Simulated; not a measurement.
# Al2B3As5: from a guess to a relaxed structure, part 3 of 3

Where does this trial cell of Al2B3As5 go when cell and atoms are let free?

DFT PBE, scalar-relativistic, plane waves, PAW. The steps go on from the part before.

### 4 Relaxation on the finer mesh

The end of the coarse run is made exact in the group found at a tolerance of 0.06 Å and reduced to its primitive cell.

File input.yaml:

```yaml
crystal:
  lattice:
    - [-1.8109189962, 1.8109189962, 13.3089492323]
    - [1.8109189962, -1.8109189962, 13.3089492323]
    - [1.8109189962, 1.8109189962, -13.3089492323]
  atoms:
    - { symbol: Al, position: [0.6032870359, 0.6032870359, 0.0] }
    - { symbol: Al, position: [0.3967129641, 0.3967129641, 0.0] }
    - { symbol: B, position: [0.0, 0.0, 0.0] }
    - { symbol: B, position: [0.7935852842, 0.7935852842, 0.0] }
    - { symbol: B, position: [0.2064147158, 0.2064147158, 0.0] }
    - { symbol: As, position: [0.043577257, 0.543577257, 0.5] }
    - { symbol: As, position: [0.456422743, 0.956422743, 0.5] }
    - { symbol: As, position: [0.837033871, 0.337033871, 0.5] }
    - { symbol: As, position: [0.25, 0.75, 0.5] }
    - { symbol: As, position: [0.662966129, 0.162966129, 0.5] }
basis:
  ecutwfc: 420
kpoints:
  mp_grid: { grid: [14, 14, 14] }
hamiltonian:
  xc: pbe
scf:
  occupations: { method: gaussian, width: 0.02 }
output:
  forces: true
  stress: true
  eigenvalues: true
  write_density: true
  write_potential: true
  elf: true
  volumetric_format: npy
relax:
  adjacent_minimum: "off"
  f_tol: 0.01
  max_steps: 80
  cell: { stress_tol: 0.05 }
```

On the command line:

```console
> dft run input.yaml --threads 1 --pin off --max-ram 2560MiB --backend cpu --events-out ev --progress --plain --runs-dir out
```

The program printed:

```text
Warning: RAYON_NUM_THREADS=1 ignored (pool sized by the plan → 1); use --threads N
basis.fft_grid_basis auto: the FFT boxes are laid along the combinations [[1, -1, 0], [0, 1, 0], [1, 0, 1]] of the cell's own vectors, 5.122, 13.553 and 3.622 Å long. The dense box has 36×96×25 points. Along the cell's own vectors, as sized, it would have 96×96×96, 10.24 times as many. Of the 8 symmetry operations that the crystal satisfies within crystal.symmetry.tolerance (time reversal apart; of a slab, those that keep its plane) the dense box along the cell's own vectors carries 8, and the one as laid loses 7 of those. basis.fft_grid_basis: typed keeps the cell's own vectors: state it where this run's energies or levels are differenced outside the engine with another run's, or held beside a run that keeps those vectors. Those combinations have planes normal to reciprocal vector 3, as the cell's own vectors have. Each planar average written beside output.write_density, output.write_potential has a row for each plane of the box: 25. The volumetric files lie along those combinations, not along the cell's own vectors: a cube or XSF file states them, and fields.json those of NumPy files.
Engine: dft, aarch64-unknown-linux-gnu
Pseudopotentials: kind: paw
Pseudopotential: Al, paw, valence charge 3, recommended cutoff 420 eV (normal), Al.paw
Pseudopotential: B, paw, valence charge 3, recommended cutoff 420 eV (normal), B.paw
Pseudopotential: As, paw, valence charge 15, recommended cutoff 420 eV (normal), As.paw
Functional definition: PBE
  parameter kappa = 0.804
  parameter beta = 0.06672455060314922
  exchange = pbe_x(kappa = kappa, mu = beta*pi^2/3)
  correlation = pbe_c(beta = beta)
Crystal: 10 atoms, lattice volume = 174.583 Å³
Basis set: ecut = 420 eV, 3353 PW (Γ), FFT grids on a1−a2, a2, a1+a3, exchange–correlation on 72×192×50 points (8 copies of the dense FFT grid, shifted against one another)
Bands: 55, of which v1, the nominal top of the filled ones, is band 45 counted from 1 (44 counted from 0)
Symmetry: 8 space group operations
Space group: I-4m2 (ITA 119), of the structure as read, at distance tolerance 5.6e-5 Å
k-points: 244 of 2744 (time reversal used)
Non-local potential: Al, projectors of the file, l = 0: 2, l = 1: 2, l = 2: 1
Non-local potential: B, projectors of the file, l = 0: 2, l = 1: 2, l = 2: 1
Non-local potential: As, projectors of the file, l = 0: 2, l = 1: 2, l = 2: 3, l = 3: 1
PAW form: soft (Blöchl's): semilocal exchange-correlation on the pseudo side does not see the compensation charge
PAW one-centre angular grid: Al, 110 points (default); XC on 64 Gauss nodes
PAW one-centre angular grid: B, 110 points (default); XC on 64 Gauss nodes
PAW one-centre angular grid: As, 590 points (default); XC on 64 Gauss nodes
Initial density: superposition of atomic densities (neutral atoms: chi_scale 0, normalization atom), corrected by the library's trained network
Initial wavefunctions: pseudopotential atomic-orbital guess
Functional: x = pbe(κ = 0.804, μ = 0.2195149727645171), c = pbe(β = 0.06672455060314922)
SCF iter   1: F=—  HF=-25823.572068 eV  |F-HF|=—  |Δ(HF+E_count)|=         —  Δρ=2.51e-3  dr2=3.70e-2  ethr=1.77e-3  ⟨swp⟩=6.7  Hψ=53313  notcnv=0  defer=26
preconditioner: auto → Resta (q_TF=auto, 2.443 Å⁻¹)  ε∞=4.8  [insulator: Δε(μ)=0.625 eV  Ē_g=9.151 eV  σ=0.020 eV  W_gap=1.00  n_scr=42 (ndim 8)  ℏωp=17.8 eV  f_vac=0.002  D(μ)=0.00/eV (n_scr^D=0)  ε∞_Penn≈4.8]
SCF iter   2: F=—  HF=-25823.564558 eV  |F-HF|=—  |Δ(HF+E_count)|=   7.51e-3  Δρ=1.07e-3  dr2=3.92e-3  ethr=4.11e-5  ⟨swp⟩=3.0  Hψ=18818  notcnv=0  defer=965
SCF iter   3: F=—  HF=-25823.564078 eV  |F-HF|=—  |Δ(HF+E_count)|=   4.80e-4  Δρ=3.46e-4  dr2=2.20e-4  ethr=4.36e-6  ⟨swp⟩=2.0  Hψ=16958  notcnv=0  defer=965
SCF iter   4: F=—  HF=-25823.564078 eV  |F-HF|=—  |Δ(HF+E_count)|=   2.31e-7  Δρ=1.34e-4  dr2=3.37e-5  ethr=2.45e-7  ⟨swp⟩=2.0  Hψ=23411  notcnv=0  defer=965
SCF iter   5: F=—  HF=-25823.564088 eV  |F-HF|=—  |Δ(HF+E_count)|=   9.38e-6  Δρ=3.95e-5  dr2=3.61e-6  ethr=3.74e-8  ⟨swp⟩=2.0  Hψ=22644  notcnv=0  defer=965
SCF iter   6: F=—  HF=-25823.564090 eV  |F-HF|=—  |Δ(HF+E_count)|=   2.56e-6  Δρ=1.39e-5  dr2=5.54e-7  ethr=4.01e-9  ⟨swp⟩=2.0  Hψ=17076  notcnv=0  defer=965
SCF iter   7: F=-25823.564091 eV  HF=-25823.564091 eV  |F-HF|=5.70e-9  |Δ(HF+E_count)|=   3.69e-7  Δρ=3.93e-6  dr2=4.67e-8  ethr=1.11e-10  ⟨swp⟩=13.5  Hψ=88639  notcnv=0
SCF 1 converged in 7 iterations: F = -25823.564091 eV  dr2 = 4.67e-8
relax step   1: F+E_penalty+E_count = -25823.56409051 eV  Δ(F+E_penalty+E_count) = +0.000e0 eV  max|allowed force component| = 1.863e-2 eV/Å  Δτ_max = 0.0000 Å  P = +0.125 GPa  Ω = 174.583 Å³  (7 SCF iters, dr2 threshold 1.00e-7 eV, accepted)
Crystal: 10 atoms, lattice volume = 174.710 Å³
Basis set: ecut = 420 eV, 3393 PW (Γ), FFT grids on a1−a2, a2, a1+a3, exchange–correlation on 72×192×50 points (8 copies of the dense FFT grid, shifted against one another)
Initial density: handed on by an earlier stage of this run
Initial wavefunctions: those handed on with the density
iter 1 solved again at ethr=3.26e-7 eV; its pass at ethr=3.10e-3 eV (dr2=2.93e-4 eV) is discarded
SCF iter   1: F=—  HF=-25823.563702 eV  |F-HF|=—  |Δ(HF+E_count)|=         —  Δρ=4.84e-4  dr2=3.15e-4  ethr=3.26e-7  ⟨swp⟩=3.0  Hψ=62476  notcnv=0
preconditioner: auto → Resta (q_TF=auto, 2.443 Å⁻¹)  ε∞=4.8  [insulator: Δε(μ)=0.606 eV  Ē_g=9.147 eV  σ=0.020 eV  W_gap=1.00  n_scr=42 (ndim 8)  ℏωp=17.8 eV  f_vac=0.002  D(μ)=0.00/eV (n_scr^D=0)  ε∞_Penn≈4.8]
SCF iter   2: F=—  HF=-25823.563731 eV  |F-HF|=—  |Δ(HF+E_count)|=   2.93e-5  Δρ=2.87e-4  dr2=1.03e-4  ethr=3.26e-7  ⟨swp⟩=1.0  Hψ=13424  notcnv=0
SCF iter   3: F=—  HF=-25823.563750 eV  |F-HF|=—  |Δ(HF+E_count)|=   1.88e-5  Δρ=4.11e-5  dr2=4.72e-6  ethr=1.14e-7  ⟨swp⟩=2.0  Hψ=17129  notcnv=0
SCF iter   4: F=-25823.563750 eV  HF=-25823.563750 eV  |F-HF|=4.89e-8  |Δ(HF+E_count)|=   3.54e-8  Δρ=1.33e-5  dr2=3.68e-7  ethr=8.10e-10  ⟨swp⟩=11.0  Hψ=114409  notcnv=0
SCF 2 converged in 4 iterations: F = -25823.563750 eV  dr2 = 3.68e-7
relax step   2: F+E_penalty+E_count = -25823.56375027 eV  Δ(F+E_penalty+E_count) = +3.402e-4 eV  max|allowed force component| = 5.610e-2 eV/Å  Δτ_max = 0.0043 Å  P = +0.001 GPa  Ω = 174.710 Å³  energy of the carried Pulay correction = -4.715e-5 eV  (4 SCF iters, dr2 threshold 7.29e-7 eV, rejected (line search))
Crystal: 10 atoms, lattice volume = 174.756 Å³
iter 1 solved again at ethr=1.21e-7 eV; its pass at ethr=3.10e-3 eV (dr2=1.09e-4 eV) is discarded
SCF iter   1: F=—  HF=-25823.565227 eV  |F-HF|=—  |Δ(HF+E_count)|=         —  Δρ=3.05e-4  dr2=1.01e-4  ethr=1.21e-7  ⟨swp⟩=3.0  Hψ=60523  notcnv=0
preconditioner: auto → Resta (q_TF=auto, 2.443 Å⁻¹)  ε∞=4.8  [insulator: Δε(μ)=0.583 eV  Ē_g=9.149 eV  σ=0.020 eV  W_gap=1.00  n_scr=42 (ndim 8)  ℏωp=17.8 eV  f_vac=0.002  D(μ)=0.00/eV (n_scr^D=0)  ε∞_Penn≈4.8]
SCF iter   2: F=—  HF=-25823.565232 eV  |F-HF|=—  |Δ(HF+E_count)|=   5.30e-6  Δρ=1.74e-4  dr2=3.15e-5  ethr=1.12e-7  ⟨swp⟩=1.0  Hψ=13424  notcnv=0
SCF iter   3: F=—  HF=-25823.565255 eV  |F-HF|=—  |Δ(HF+E_count)|=   2.33e-5  Δρ=2.93e-5  dr2=3.09e-6  ethr=3.50e-8  ⟨swp⟩=2.0  Hψ=16742  notcnv=0
SCF iter   4: F=—  HF=-25823.565239 eV  |F-HF|=—  |Δ(HF+E_count)|=   1.59e-5  Δρ=8.49e-6  dr2=1.18e-7  ethr=3.44e-9  ⟨swp⟩=2.0  Hψ=23161  notcnv=0
SCF iter   5: F=—  HF=-25823.565239 eV  |F-HF|=—  |Δ(HF+E_count)|=   5.86e-8  Δρ=2.71e-6  dr2=1.98e-8  ethr=1.31e-10  ⟨swp⟩=2.0  Hψ=23180  notcnv=0
SCF iter   6: F=—  HF=-25823.565239 eV  |F-HF|=—  |Δ(HF+E_count)|=   2.18e-9  Δρ=9.82e-7  dr2=2.13e-9  ethr=2.20e-11  ⟨swp⟩=2.0  Hψ=23170  notcnv=0
SCF iter   7: F=—  HF=-25823.565239 eV  |F-HF|=—  |Δ(HF+E_count)|=   2.16e-9  Δρ=2.71e-7  dr2=1.66e-10  ethr=2.37e-12  ⟨swp⟩=2.0  Hψ=18288  notcnv=0
SCF iter   8: F=-25823.565239 eV  HF=-25823.565239 eV  |F-HF|=0.00e0  |Δ(HF+E_count)|=  1.96e-10  Δρ=5.97e-8  dr2=8.91e-12  ethr=1.00e-12  ⟨swp⟩=6.1  Hψ=55565  notcnv=0
SCF 3 converged in 8 iterations: F = -25823.565239 eV  dr2 = 8.91e-12
relax step   3: F+E_penalty+E_count = -25823.56523935 eV  Δ(F+E_penalty+E_count) = -1.149e-3 eV  max|allowed force component| = 7.704e-3 eV/Å  Δτ_max = 0.0012 Å  P = -0.003 GPa  Ω = 174.756 Å³  energy of the carried Pulay correction = -6.438e-5 eV  (8 SCF iters, accepted)
Initial wavefunctions: pseudopotential atomic-orbital guess (no wavefunctions were taken with the density)
iter 1 solved again at ethr=3.76e-8 eV; its pass at ethr=3.10e-3 eV (dr2=3.38e-5 eV) is discarded
SCF iter   1: F=—  HF=-25823.565303 eV  |F-HF|=—  |Δ(HF+E_count)|=         —  Δρ=6.71e-6  dr2=4.96e-9  ethr=3.76e-8  ⟨swp⟩=3.3  Hψ=84606  notcnv=0
preconditioner: auto → Resta (q_TF=auto, 2.443 Å⁻¹)  ε∞=4.8  [insulator: Δε(μ)=0.582 eV  Ē_g=9.148 eV  σ=0.020 eV  W_gap=1.00  n_scr=42 (ndim 8)  ℏωp=17.8 eV  f_vac=0.002  D(μ)=0.00/eV (n_scr^D=0)  ε∞_Penn≈4.8]
SCF iter   2: F=—  HF=-25823.565306 eV  |F-HF|=—  |Δ(HF+E_count)|=   2.86e-6  Δρ=3.48e-6  dr2=1.42e-9  ethr=5.52e-12  ⟨swp⟩=3.0  Hψ=27566  notcnv=0
SCF iter   3: F=—  HF=-25823.565306 eV  |F-HF|=—  |Δ(HF+E_count)|=   1.80e-7  Δρ=1.12e-6  dr2=1.84e-10  ethr=1.57e-12  ⟨swp⟩=2.0  Hψ=18300  notcnv=0
SCF iter   4: F=-25823.565306 eV  HF=-25823.565306 eV  |F-HF|=3.64e-12  |Δ(HF+E_count)|=   1.84e-8  Δρ=6.20e-8  dr2=1.01e-11  ethr=1.00e-12  ⟨swp⟩=6.6  Hψ=58894  notcnv=0
SCF 4 converged in 4 iterations: F = -25823.565306 eV  dr2 = 1.01e-11
relax step   4: F+E_penalty+E_count = -25823.56530597 eV  Δ(F+E_penalty+E_count) = -6.662e-5 eV  max|allowed force component| = 7.708e-3 eV/Å  Δτ_max = 0.0000 Å  P = -0.003 GPa  Ω = 174.756 Å³  stress off target by 3.09e-2 GPa  SCF on the basis re-selected at this cell (its energy is not comparable with the rows above)  (4 SCF iters)
basis re-selected at this cell: Δ(F+E_penalty+E_count) = -6.662e-5 eV, ΔP = +0.000 GPa vs the last step (what re-selecting the basis moved, of the pressure what is left beyond the Pulay correction that the steps carried, after the strain that the cell walked since its last selection, with what the two solves' SCF thresholds leave and, on support functions, any second-order correction that the steps lacked; it is no measure of the basis error at this ecutwfc). This SCF's stress stands 3.09e-2 GPa from its target on what of the cell is left free (relax.cell.stress_tol is 5.00e-2 GPa) and its largest allowed force component is 7.71e-3 eV/Å (relax.f_tol is 1.00e-2 eV/Å): within both
SCF converged after 4 iterations
Free energy (F): -25823.565306 eV
Harris-Foulkes:  -25823.565306 eV  (|F-HF|=3.64e-12)
Internal energy: -25823.565306 eV  (E = F + TS)
E sigma→0 (E₀):  -25823.565306 eV
Fermi energy:    9.319187 eV
--- Per-component energies (eV) ---
  E_band       = -1215.185537
  E_kinetic    = 699.775435
  E_local      = -9878.120451  (includes V_loc(G=0)·N_el)
  E_nonlocal   = -3292.963928
  E_hartree    = 5342.367913
  E_xc         = -568.951554
  E_vxc        = -565.157032  (∫ρ·V_xc dr)
  E_paw        = -10351.621859  (= ΣΔE_a)
  E_vpaw       = 1136.544756  (= ΣTr[D̂ρ^β])
  E_aug_tail   = 0.000023  (compensation charges beyond the density's cutoff)
  E_ewald      = -7774.050886
  E_smearing   = -0.000000  (= −TS)
  E_closure    = 0.000000  (closes the sum)
  Σ components = -25823.565306   (vs F -25823.565306, Δ=0.00e0)
--- Forces (eV/Å), atoms counted from 1 ---
  atom   1  Al     0.00000000    -0.00000000     0.00010530
  atom   2  Al     0.00000000     0.00000000    -0.00010530
  atom   3  B      0.00000000    -0.00000000     0.00000000
  atom   4  B      0.00000000     0.00000000     0.00770757
  atom   5  B      0.00000000     0.00000000    -0.00770757
  atom   6  As    -0.00000000     0.00000000    -0.00288274
  atom   7  As     0.00000000    -0.00000000     0.00288274
  atom   8  As    -0.00000000     0.00000000    -0.00427841
  atom   9  As    -0.00000000    -0.00000000    -0.00000000
  atom  10  As     0.00000000    -0.00000000     0.00427841
  max |Σ_I F_I| component: 2.86e-17 eV/Å
--- Stress (GPa, compression-positive) ---
       -0.019466       0.000000      -0.000000
        0.000000      -0.019466      -0.000000
       -0.000000       0.000000       0.030865
  P = ⅓ Tr σ = -0.0027 GPa (-0.027 kbar)
--- Band table (eV; the first three rows and the last of 244) ---
  k-point 0: bands = ["-27.0196", "-27.0196", "-27.0168", "-27.0123", "-26.9962", "-26.5670", "-26.5670", "-26.5644", "-26.5644", "-26.5630", "-26.5630", "-26.5604", "-26.5592", "-26.5277", "-26.5277", "-26.5245", "-26.5245", "-26.5181", "-26.5181", "-26.5150", "-26.5126", "-26.5126", "-26.5121", "-26.5098", "-26.5088", "-5.2939", "-4.7425", "-4.0569", "-2.6013", "-2.4149", "2.0772", "2.1799", "5.0478", "5.0478", "5.3156", "5.5752", "5.5752", "5.7140", "6.5443", "6.5443", "8.2017", "8.2017", "8.4696", "9.0282", "9.0282", "9.6097", "9.7808", "10.1204", "10.2257", "10.8237", "11.0588", "12.1139", "12.1139", "12.1948", "12.2169"]
  k-point 1: bands = ["-27.0196", "-27.0196", "-27.0167", "-27.0118", "-26.9964", "-26.5671", "-26.5671", "-26.5641", "-26.5641", "-26.5633", "-26.5628", "-26.5601", "-26.5590", "-26.5277", "-26.5277", "-26.5247", "-26.5244", "-26.5182", "-26.5182", "-26.5150", "-26.5123", "-26.5123", "-26.5123", "-26.5095", "-26.5085", "-5.2015", "-4.6544", "-3.9760", "-2.5536", "-2.3784", "2.0657", "2.1774", "4.6200", "4.7129", "5.1698", "5.2123", "5.4244", "5.6027", "6.4681", "6.6454", "7.9652", "7.9952", "8.2062", "8.3781", "8.7030", "10.0696", "10.2820", "10.5465", "10.6738", "11.1626", "11.5249", "11.8888", "12.3369", "12.7723", "12.8284"]
  k-point 2: bands = ["-27.0198", "-27.0198", "-27.0163", "-27.0107", "-26.9967", "-26.5673", "-26.5672", "-26.5641", "-26.5634", "-26.5633", "-26.5623", "-26.5593", "-26.5583", "-26.5279", "-26.5279", "-26.5255", "-26.5242", "-26.5185", "-26.5185", "-26.5151", "-26.5128", "-26.5116", "-26.5115", "-26.5087", "-26.5078", "-4.9269", "-4.3935", "-3.7392", "-2.4229", "-2.2835", "1.9963", "2.1511", "3.9379", "4.0446", "4.6786", "4.8278", "4.9354", "5.1609", "6.1845", "6.3679", "7.2003", "7.5220", "7.6833", "7.8329", "8.1815", "10.9388", "11.2934", "11.3602", "11.5940", "11.8039", "11.8185", "12.1675", "12.8345", "12.9393", "13.0681"]
  k-point 243: bands = ["-27.0196", "-27.0196", "-27.0168", "-27.0123", "-26.9962", "-26.5670", "-26.5670", "-26.5644", "-26.5644", "-26.5630", "-26.5630", "-26.5604", "-26.5592", "-26.5277", "-26.5277", "-26.5245", "-26.5245", "-26.5181", "-26.5181", "-26.5150", "-26.5126", "-26.5126", "-26.5121", "-26.5098", "-26.5088", "-5.2704", "-4.8332", "-3.8501", "-3.0705", "-2.0269", "1.3938", "3.5049", "3.8743", "5.0398", "5.0398", "5.6046", "5.6046", "6.4880", "6.4880", "7.2203", "7.4519", "8.4784", "8.4784", "8.7260", "8.7260", "9.6427", "9.8848", "9.9677", "10.2664", "11.0634", "11.4706", "11.9577", "12.0905", "12.6163", "12.6163"]
--- Relaxed structure (3 steps of the walk, 2 accepted, 1 SCFs on fresh bases) ---
  F+E_penalty+E_count = -25823.56530597 eV   max|allowed force component| = 7.708e-3 eV/Å   (the final SCF, on the basis selected at the relaxed cell)
  cell:  # Å, volume = 174.7560 Å³
    - [-1.808790615381333, 1.808790615381333, 13.35351578694441]
    - [1.808790615381333, -1.808790615381333, 13.35351578694441]
    - [1.808790615381333, 1.808790615381333, -13.35351578694441]
  atoms:
    - { symbol: Al, position: [0.6032591874160002, 0.6032591874160002, 2.8796691981693335e-35] }
    - { symbol: Al, position: [0.39674081258399974, 0.39674081258399974, 2.2851626093213288e-36] }
    - { symbol: B, position: [-2.2402639925164687e-21, -2.2402639925164804e-21, -1.379239160817411e-35] }
    - { symbol: B, position: [0.7936249418980574, 0.7936249418980574, 1.1719187782997478e-35] }
    - { symbol: B, position: [0.20637505810194248, 0.20637505810194248, 1.9362666808017188e-35] }
    - { symbol: As, position: [0.04353404042898445, 0.5435340404289845, 0.5] }
    - { symbol: As, position: [0.45646595957101554, 0.9564659595710154, 0.5] }
    - { symbol: As, position: [0.8370417044676253, 0.33704170446762505, 0.5] }
    - { symbol: As, position: [0.24999999999999997, 0.7500000000000001, 0.5000000000000001] }
    - { symbol: As, position: [0.6629582955323748, 0.16295829553237487, 0.5] }
```

It took 17 min on 1 thread of Arm Neoverse V2, shared host; peak memory 1.7 GiB.

The steps of the relaxation:

```
step  energy from step 1 (eV/cell)  largest force component (eV/Å)  pressure (GPa)  volume (Å³)
   1                        0.0000                          0.0186            0.13       174.58
   2                        0.0003                          0.0561            0.00       174.71
   3                       -0.0011                          0.0077            0.00       174.76
   4                       -0.0012                          0.0077            0.00       174.76
```

Step 1 is the start. Step 4 repeats the geometry before it on a plane-wave basis chosen anew for that cell, so its energy need not be comparable with the rows above. Step 2 was tried and not accepted.

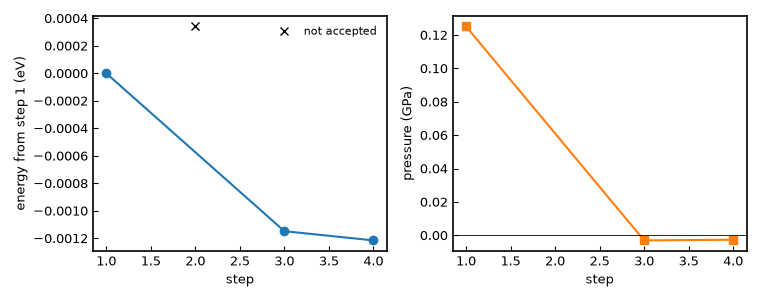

Energy and pressure along the relaxation.

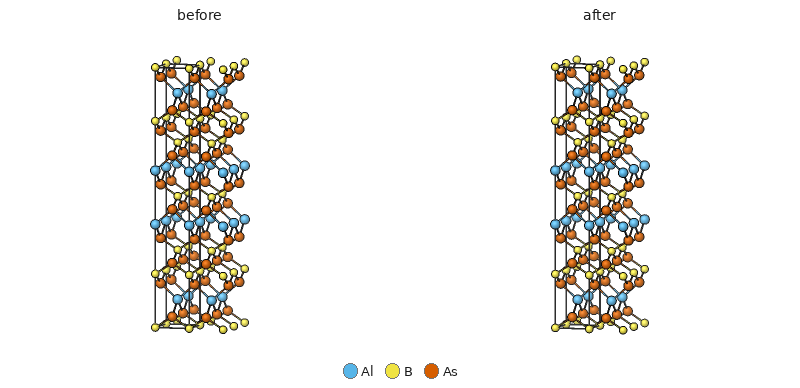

Before and after, at one scale. The change is too small to see at this scale.

Lengths and angles in the start's conventional setting:

|  | before | after | change |
| --- | --- | --- | --- |
| a (Å) | 3.622 | 3.618 | -0.1 % |
| b (Å) | 3.622 | 3.618 | -0.1 % |
| c (Å) | 26.618 | 26.707 | +0.3 % |
| volume (Å³/atom) | 17.46 | 17.48 | +0.1 % |
| shortest distance (Å) | 2.149 | 2.149 | 0.0 % |
| space group (0.01 Å) | I-4m2 | I-4m2 | same |

The run keeps the 8 symmetry operations of the start, so it could not have lowered the symmetry.

The maps below are laid out on this run's own conventional cell (a, b, c = 3.618, 3.618, 26.707 Å).

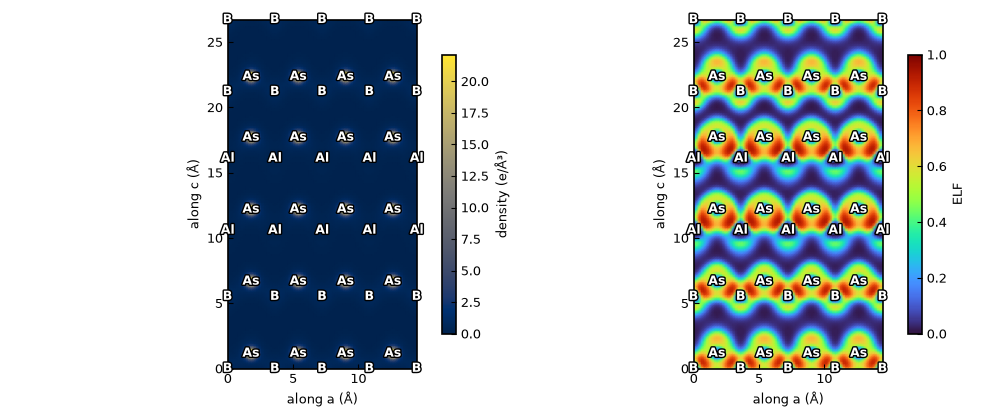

Density (left) and ELF (right) in a lattice plane of the grid's cell (edges 3.62 and 26.71 Å, at 0.000 of the third edge), which holds Al and B and As. Only atoms in the plane are labelled; the density scale stops at 22.11 e/Å³. Both are smooth fields of the valence electrons: close to the nuclei they are not physical.

Maxima of ELF outside the ion cores: 0.93 on the Al–As line, 1.0 Å from Al; 0.91 on the B–As line, 0.9 Å from B.

### 5 Summary of results

What follows sums up all 3 parts. Changes of volume or cell count from the first structure of part 1.

| quantity | value |
| --- | --- |
| symmetry at the end (tolerance 0.02 Å) | space group I-4m2 (No. 119) |
| conventional cell | a = 3.618 Å, b = 3.618 Å, c = 26.707 Å, α = 90.00°, β = 90.00°, γ = 90.00° |
| volume | 17.48 Å³/atom |
| energy over the elements | -0.01 eV/atom |
| gap on the mesh | 0.58 eV |

In words: The space group I-4m2 (No. 119) is kept, and the volume per atom grows by 0.6 % from the first guess. The formation energy of this structure is too near zero to say whether it is bound against the elements. No finished test with a distortion of lower symmetry is shown, so the end may be a saddle point.
